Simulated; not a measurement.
## Band-structure calculation, with input and output: VPt2

System: VPt2 (3 atoms in the cell).
Method: DFT, PBEsol, PAW with the program's default frozen-core files, scalar-relativistic, spin-polarised.

It belongs to a series of runs on one base structure; here: volume scaled by 0.65, PAW files. Figures and captions count atoms from 1; the log counts them from 0 in places.

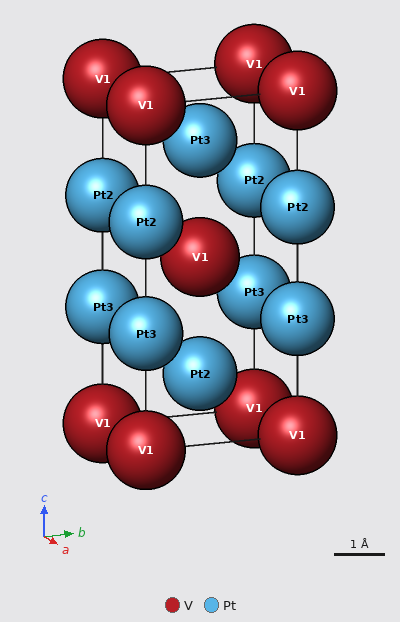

The structure as given in the input (spheres-only view of the cell 2 times as large as that of the calculation, set on its symmetry axes, seen slightly off an axis; atoms are numbered from 1 in the order of the input). An atom can appear more than once, as a periodic image.

## Input file
```yaml
crystal:
  lattice:
    - [-1.1835359487, 1.6486315903, 3.5953770083]
    - [1.1835359487, -1.6486315903, 3.5953770083]
    - [1.1835359487, 1.6486315903, -3.5953770083]
  atoms:
    - { symbol: V, position: [0.0, 0.0, 0.0], spin: 1.5 }
    - { symbol: Pt, position: [0.6617937689, 0.6617937689, 0.0] }
    - { symbol: Pt, position: [0.3382062311, 0.3382062311, 0.0] }
magnetization:
  spin_polarized: true
kpoints:
  mp_grid: { grid: [16, 16, 16] }
  band_path:
    path:
      - [0.0, 0.0, 0.0]
      - [0.5, 0.5, -0.5]
      - [0.2770903142, 0.7229096858, -0.2770903142]
      - [-0.2770903142, 0.2770903142, 0.2770903142]
      - [0.0, 0.0, 0.0]
      - [0.3025652059, -0.3025652059, 0.3025652059]
      - [0.6974347941, 0.3025652059, -0.3025652059]
      - [0.5, 0.5, -0.5]
      - [0.0, 0.0, 0.0]
    npoints: 6
scf:
  occupations: { method: fermi_dirac, width: 0.05 }
hamiltonian:
  xc: pbesol
  pseudopotentials: { kind: paw }
output:
  forces: true
  stress: true
  eigenvalues: true
  populations: true
```

Run as:
```bash
dft run input.yaml --threads 1 --pin off --max-ram 3072MiB --backend cpu --events-out ev --progress --plain --runs-dir out
```

## Output
```
basis.fft_grid_basis auto: the FFT boxes are laid along the combinations [[1, 0, 1], [0, 1, 1], [0, 0, 1]] of the cell's own vectors, 3.297, 2.367 and 4.129 Å long. The dense box has 24×16×30 points. Along the cell's own vectors, as sized, it would have 30×30×30, 2.34 times as many. Of the 8 symmetry operations that the crystal satisfies within crystal.symmetry.tolerance (time reversal apart; of a slab, those that keep its plane) the dense box along the cell's own vectors carries 8, and the one as laid loses 6 of those. basis.fft_grid_basis: typed keeps the cell's own vectors: state it where this run's energies or levels are differenced outside the engine with another run's, or held beside a run that keeps those vectors.
Engine: dft, aarch64-unknown-linux-gnu
Pseudopotentials: kind: paw
Pseudopotential: V, paw, valence charge 13, recommended cutoff 420 eV (normal), V.paw
Pseudopotential: Pt, paw, valence charge 18, recommended cutoff 420 eV (normal), Pt.paw
Functional definition: PBEsol
  exchange = pbesol_x
  correlation = pbesol_c
Crystal: 3 atoms, lattice volume = 28.061 Å³
Basis set: ecut = 420 eV, 543 PW (Γ), FFT grids on a1+a3, a2+a3, a3, exchange–correlation on 48×32×60 points (8 copies of the dense FFT grid, shifted against one another)
Bands: 31, of which v1, the nominal top of the filled ones, is band 25 counted from 1 (24 counted from 0)
Symmetry: 8 space group operations
Space group: Immm (ITA 71), of the structure as read, at distance tolerance 3.0e-5 Å
Magnetic group: BNS 71.533 (UNI 631), of the structure as read, at distance tolerance 3.0e-5 Å
k-points: 621 of 4096
Non-local potential: V, projectors of the file, l = 0: 3, l = 1: 2, l = 2: 3, l = 3: 1
Non-local potential: Pt, projectors of the file, l = 0: 3, l = 1: 2, l = 2: 2, l = 3: 1
PAW form: soft (Blöchl's): semilocal exchange-correlation on the pseudo side does not see the compensation charge
PAW frozen core: V, regenerated for the run's functional, and the local potential with it (the file was generated under x = pbe(κ = 0.804, μ = 0.2195149727645171), c = pbe(β = 0.06672455060314922))
PAW frozen core: Pt, regenerated for the run's functional, and the local potential with it (the file was generated under x = pbe(κ = 0.804, μ = 0.2195149727645171), c = pbe(β = 0.06672455060314922))
PAW one-centre angular grid: V, 590 points (default); XC on 64 Gauss nodes
PAW one-centre angular grid: Pt, 590 points (default); XC on 64 Gauss nodes
Initial density: superposition of atomic densities (chi_scale 0.1, normalization cell, long waves kept (reshape's long-wave potential 0.00 eV rms))
Starting moments: Σ|m| = 1.5 μB on 1 of 3 sites
Initial wavefunctions: pseudopotential atomic-orbital guess
Functional: x = pbesol(κ = 0.804, μ = 0.12345679012345678), c = pbesol(β = 0.046)
SCF iter   1: F=—  HF=-27643.485682 eV  |F-HF|=—  |Δ(HF+E_count)|=         —  Δρ=1.20e-1 (↑9.60e-2 ↓1.20e-1)  dr2=1.03e1  dr2_m=1.31e0  M=0.098 μB ∫|m|=0.145 μB  β_m=0.30  ethr=3.10e-3  ⟨swp⟩=5.8  Hψ=143883  notcnv=0
Mixer restart at iter 1: flushing history
preconditioner: auto → Kerker (q_TF=auto, 2.994 Å⁻¹)  [metal: Δε(μ)=0.002 eV  Ē_g=11.344 eV  σ=0.050 eV  W_gap=0.01  n_scr=10 (ndim 8)  ℏωp=35.0 eV  f_vac=0.000  D(μ)=1.69/eV (n_scr^D=18)]
spin=Collinear: Kerker preconditioning applied to the charge; magnetization (m = ρ↑ − ρ↓) channel mixes plain (no charge-response kernel on spin).
SCF iter   2: F=—  HF=-27644.198534 eV  |F-HF|=—  |Δ(HF+E_count)|=   7.13e-1  Δρ=9.14e-2 (↑6.51e-2 ↓9.14e-2)  dr2=6.71e0  dr2_m=6.41e-1  M=0.098 μB ∫|m|=0.137 μB  β_m=0.65  ethr=3.10e-3  ⟨swp⟩=2.8  Hψ=67612  notcnv=0  defer=1464
SCF iter   3: F=—  HF=-27645.025876 eV  |F-HF|=—  |Δ(HF+E_count)|=   8.27e-1  Δρ=1.88e-2 (↑1.88e-2 ↓1.77e-2)  dr2=2.58e-1  dr2_m=1.45e-3  M=0.010 μB ∫|m|=0.018 μB  β_m=0.73  ethr=3.10e-3  ⟨swp⟩=3.9  Hψ=82880  notcnv=0  defer=1464
SCF iter   4: F=—  HF=-27645.128898 eV  |F-HF|=—  |Δ(HF+E_count)|=   1.03e-1  Δρ=6.64e-3 (↑6.64e-3 ↓5.84e-3)  dr2=3.00e-2  dr2_m=3.95e-4  M=0.006 μB ∫|m|=0.009 μB  β_m=0.84  ethr=5.26e-4  ⟨swp⟩=2.3  Hψ=74838  notcnv=0  defer=1437
SCF iter   5: F=—  HF=-27645.165598 eV  |F-HF|=—  |Δ(HF+E_count)|=   3.67e-2  Δρ=4.63e-3 (↑4.63e-3 ↓3.79e-3)  dr2=1.94e-2  dr2_m=5.74e-5  M=0.003 μB ∫|m|=0.004 μB  β_m=0.89  ethr=6.12e-5  ⟨swp⟩=2.0  Hψ=68968  notcnv=0  defer=1437
SCF iter   6: F=—  HF=-27645.165648 eV  |F-HF|=—  |Δ(HF+E_count)|=   4.99e-5  Δρ=1.08e-3 (↑5.37e-4 ↓1.08e-3)  dr2=6.73e-4  dr2_m=8.79e-5  M=0.002 μB ∫|m|=0.002 μB  β_m=0.91  ethr=3.96e-5  ⟨swp⟩=2.2  Hψ=67181  notcnv=0  defer=1437
SCF iter   7: F=—  HF=-27645.165683 eV  |F-HF|=—  |Δ(HF+E_count)|=   3.55e-5  Δρ=2.79e-4 (↑1.70e-4 ↓2.79e-4)  dr2=5.89e-5  dr2_m=1.48e-6  M=0.000 μB ∫|m|=0.000 μB  β_m=0.96  ethr=1.37e-6  ⟨swp⟩=2.0  Hψ=52117  notcnv=0  defer=1437
SCF iter   8: F=—  HF=-27645.165677 eV  |F-HF|=—  |Δ(HF+E_count)|=   6.59e-6  Δρ=3.99e-5 (↑3.99e-5 ↓3.55e-5)  dr2=1.60e-6  dr2_m=4.74e-9  M=0.000 μB ∫|m|=0.000 μB  β_m=0.98  ethr=1.20e-7  ⟨swp⟩=2.0  Hψ=52649  notcnv=0  defer=1437
SCF iter   9: F=—  HF=-27645.165678 eV  |F-HF|=—  |Δ(HF+E_count)|=   7.07e-7  Δρ=1.76e-5 (↑1.76e-5 ↓1.74e-5)  dr2=4.67e-7  dr2_m=7.12e-11  M=0.000 μB ∫|m|=0.000 μB  β_m=0.99  ethr=3.27e-9  ⟨swp⟩=2.1  Hψ=48201  notcnv=0  defer=1437
SCF iter  10: F=—  HF=-27645.165677 eV  |F-HF|=—  |Δ(HF+E_count)|=   1.42e-8  Δρ=1.44e-6 (↑1.29e-6 ↓1.44e-6)  dr2=2.27e-9  dr2_m=5.61e-12  M=0.000 μB ∫|m|=0.000 μB  β_m=0.99  ethr=9.52e-10  ⟨swp⟩=2.2  Hψ=51080  notcnv=0  defer=1437
SCF iter  11: F=-27645.165677 eV  HF=-27645.165677 eV  |F-HF|=3.32e-9  |Δ(HF+E_count)|=   1.36e-9  Δρ=1.46e-6 (↑1.44e-6 ↓1.46e-6)  dr2=3.53e-9  dr2_m=1.03e-13  M=0.000 μB ∫|m|=0.000 μB  ethr=4.64e-12  ⟨swp⟩=7.7  Hψ=132049  notcnv=0
SCF 1 converged in 11 iterations: F = -27645.165677 eV  dr2 = 3.53e-9
  greatest PAW one-centre occupation: 1.000 electrons in one spin orbital (limit 2), on the V atom at site 0 (counted from 0), in its partial waves of l = 1
```

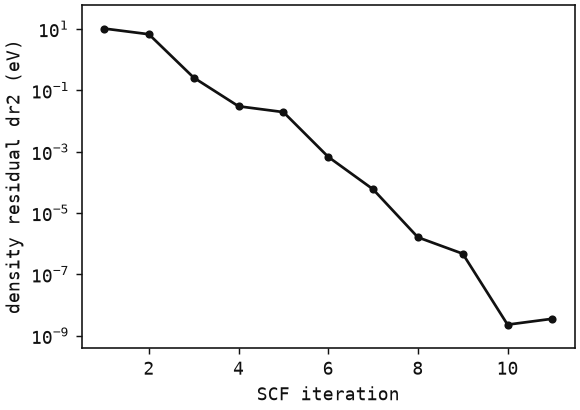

Convergence of the self-consistent field: density residual dr2 against the SCF iteration. The residual falls almost steadily, with no more than small rises.

```
WARN: the starting moments were not kept: the SCF closed with an absolute magnetisation of 3.9e-7 μB, where they sum to 1.5 μB in size (1 site). That is at most 0.1 of that sum. Measured as dr2_m measures the in/out step, that magnetisation stands 8.9e-14 eV from none, at or under the dr2_threshold of 1.0e-7 eV: it is no larger than a step whose dr2_m would equal this threshold. The system may hold no moment; this SCF shows only that its start led to no more than that. To try another start: raise the starting moments (crystal.atoms[].spin, magnetization.per_species, magnetization.initial_magnetization, or on a non-collinear deck that types none of these the spinor_matrix: blocks that start its atoms; where the total moment is fixed, keep their sum and leave initial_magnetization as it is; typed ones take the place of any that the run laid by itself, positive ones on a crystal's lanthanoids without a Hubbard term where scf.initial_density.shell_occupations: [] is typed) or, if the notice of its spin-set hold's release reads "site moments contracting" or "site moments show no strong build", lengthen the hold (scf.mixing.spin_hold: { on: { confirm: 4 } }). Each may lead to a state that holds a moment. A second SCF, from the converged charge density, with the starting moments and any scf.initial_density.shell_occupations laid on it anew, would have followed, and was not run: the deck does not ask for one (magnetization.retry_lost_moments is false, the default). To let it run, set magnetization.retry_lost_moments: true and run the deck again, where that key's refused combinations let it; where memory then withholds it, that run's warning says so.
NSCF: frozen V_eff on 49 k-points
SCF converged after 11 iterations
Magnetization: 0.0000 μB (24.5000 up, 24.5000 down)
Absolute magnetization: 0.0000 μB (∫|ρ↑−ρ↓|, with the PAW one-centre terms)
Spin contamination: 0.0000 ħ² per cell (⟨S²⟩ above its minimum at these occupations)
Per-site moments (μB) at R_I (Å): [(2.7502609564070484e-7, 0.964958004763006), (4.232927584380281e-9, 0.9598208347022849), (4.232927609564717e-9, 0.9598208347022849)]
Free energy (F): -27645.165677 eV
Harris-Foulkes:  -27645.165677 eV  (|F-HF|=3.32e-9)
Internal energy: -27645.153550 eV  (E = F + TS)
E sigma→0 (E₀):  -27645.159614 eV
Entropy (-TS):   -0.012127 eV (-4.042 meV/atom)
Fermi energy:    36.273094 eV
--- Per-component energies (eV) ---
  E_band       = 207.475595
  E_kinetic    = 1690.480901
  E_local      = -2386.230348  (includes V_loc(G=0)·N_el)
  E_nonlocal   = 370.277045
  E_hartree    = 1067.502378
  E_xc         = -675.150328
  E_vxc        = -802.718724  (∫ρ·V_xc dr)
  E_paw        = -19731.810197  (= ΣΔE_a)
  E_vpaw       = -799.338773  (= ΣTr[D̂ρ^β])
  E_aug_tail   = 0.000596  (compensation charges beyond the density's cutoff)
  E_ewald      = -7980.947239
  E_core_change = 0.723641  (= ΣΔE_core)
  E_smearing   = -0.012127  (= −TS)
  E_closure    = 0.000000  (closes the sum)
  Σ components = -27645.165677   (vs F -27645.165677, Δ=0.00e0)
--- Forces (eV/Å), atoms counted from 1 ---
  atom   1  V      0.00000000     0.00000000    -0.00000000
  atom   2  Pt     0.00000000     0.00000000    -0.00008162
  atom   3  Pt     0.00000000     0.00000000     0.00008162
  max |Σ_I F_I| component: 0.00e0 eV/Å
--- Stress (GPa, compression-positive) ---
      310.788837       0.000000       0.000000
        0.000000     310.788948       0.000000
        0.000000       0.000000     310.787092
  P = ⅓ Tr σ = 310.7883 GPa (3107.883 kbar)
--- Band table (eV; the first three rows and the last of 1242) ---
  k-point 0 ↑: bands = ["-64.3336", "-64.0968", "-27.6194", "-19.2941", "-19.1318", "-18.2636", "-18.2064", "-18.0828", "-17.8909", "-1.8409", "-1.7928", "-0.8827", "22.5594", "25.0192", "27.3004", "27.7245", "28.9480", "29.1183", "30.4705", "30.5539", "32.8634", "33.1362", "33.4984", "34.4570", "35.3076", "36.2960", "37.7594", "38.9612", "44.0532", "44.3460", "49.7814"]
  k-point 1 ↑: bands = ["-64.3264", "-64.0963", "-27.6110", "-19.2943", "-19.1187", "-18.2743", "-18.2644", "-18.0533", "-17.9469", "-1.8305", "-1.7929", "-0.9441", "22.8238", "25.2455", "27.4324", "27.7426", "28.7674", "29.1279", "29.9924", "30.7670", "32.6980", "32.8683", "33.7162", "33.7243", "36.1133", "36.3060", "37.7744", "39.1040", "44.2991", "44.7184", "49.0087"]
  k-point 2 ↑: bands = ["-64.3060", "-64.0949", "-27.5864", "-19.2917", "-19.0809", "-18.4225", "-18.2780", "-18.0989", "-18.0137", "-1.8025", "-1.7903", "-1.1155", "23.5562", "25.8816", "27.7586", "27.7672", "28.1396", "29.1089", "29.6035", "30.7142", "31.9739", "32.5145", "33.5084", "34.1557", "36.3400", "36.5993", "37.9644", "39.2857", "45.0193", "45.7645", "47.4702"]
  k-point 620 ↓: bands = ["-64.2719", "-64.1597", "-27.6446", "-19.2381", "-18.7872", "-18.5438", "-18.2799", "-18.1473", "-17.8152", "-1.9029", "-1.7761", "-0.8744", "24.0032", "24.7116", "24.9372", "27.3784", "28.3953", "29.4354", "31.1246", "31.3119", "31.3122", "33.4851", "34.2065", "34.3632", "36.3079", "38.8835", "39.1656", "39.6312", "39.9938", "40.0476", "50.6671"]
--- Löwdin populations: 3 sites ---
  site symbol       q [e]    m [muB]
     0      V     13.0683     0.0000
     1     Pt     17.7320    -0.0000
     2     Pt     17.7320    -0.0000
  spilling = 0.009546 (of n_electrons = 49.000000)
```

## File populations.tsv
```
# site	symbol	l	j	q_up	q_dn
# orbitals = lowdin
# n_electrons = 49.000000
# spilling = 0.009546
0	V	0_3S	-	0.988376	0.988376
0	V	0_4S	-	0.351210	0.351210
0	V	1_3P	-	2.993990	2.993990
0	V	2_3D	-	2.200563	2.200563
1	Pt	0_5S	-	0.970398	0.970398
1	Pt	0_6S	-	0.490113	0.490113
1	Pt	1_5P	-	2.994558	2.994558
1	Pt	2_5D	-	4.410927	4.410927
2	Pt	0_5S	-	0.970398	0.970398
2	Pt	0_6S	-	0.490113	0.490113
2	Pt	1_5P	-	2.994558	2.994558
2	Pt	2_5D	-	4.410927	4.410927
```

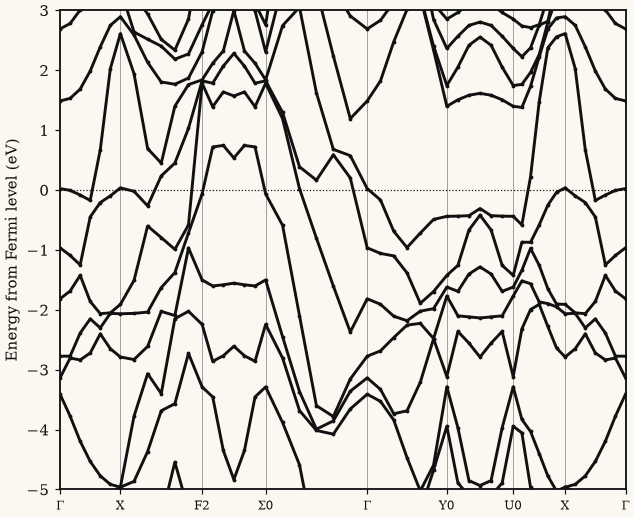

Band structure along Γ–X–F2–Σ0–Γ–Y0–U0–X–Γ, with energies from the Fermi level. Bands cross the Fermi level: a metal at this level of theory.

## Summary

- outcome: converged
- space group (tolerance 0.01 Å): Immm (71)
- electrons treated: 49
- free energy: −27645.1657 eV
- Fermi energy: 36.273 eV
- net moment of the cell: 0.00 μB
- integrated absolute moment: 0.00 μB
- pressure: 310.79 GPa
- electronic character: metal
- largest force (length of the vector): under 0.001 eV/Å
- hardware: 1 thread of Arm Neoverse V2, 24 GiB of memory available, shared host
- wall time: 86 s
- peak memory: 1 GiB

Warnings of the run: some starting moments were not kept. Spin–orbit coupling is left out, which matters for Pt. The cell is under a pressure of 311 GPa at this level, so it is not at its equilibrium volume.
